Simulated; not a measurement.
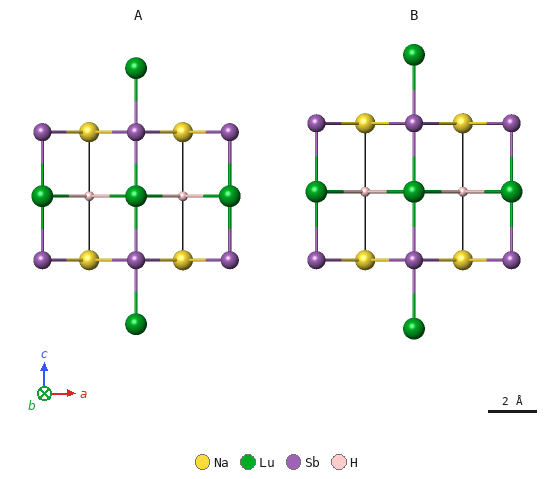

Two geometries of crystalline NaLuSbH (a generated structure, set up in P4/mmm) (coarse preliminary run), drawn at one scale. One is the start of a relaxation, the other its converged end. The picture is a ball-and-stick view of the cell of the calculation, seen along the b axis.

All numbers below come from an electronic-structure code, DFT PBE, scalar-relativistic, plane waves, PAW. Settings: plane-wave cutoff 420 eV; k-point mesh 4 × 4 × 4; occupations gaussian; smearing width 0.1 eV; no spin polarisation; cell and atoms relaxed; force threshold 0.04 eV/Å; at most 70 steps.

**Which one is relaxed?**

Structure B is the relaxed one. The atoms keep their places relative to the cell (all moves are under 0.005 Å). The volume changes by +15.9 %, with a = b 3.948 → 4.111 Å (+4.1 %), c 5.394 → 5.767 Å (+6.9 %). Some distances before and after: Lu–Sb 2.697 → 2.884 Å, H–Lu 2.792 → 2.907 Å, Na–Sb 2.792 → 2.907 Å. The space group stays P4/mmm (No. 123). Over 3 accepted moves (4 points after the start) the energy falls by 96.7 meV per atom. All forces vanish by symmetry, so only the cell relaxes. Pressure: 9.11 GPa at the start and 0.10 GPa at the end. At 1 point the geometry stayed and the basis and grid were re-selected for the new cell (energy shift of 1.2 meV per atom at most each time). Cost: 19 s on 1 thread of Arm Neoverse V2 (shared host), peak memory 0.4 GiB.

Limits of the set-up: the k-point mesh may be coarse for a cell with partly filled bands.
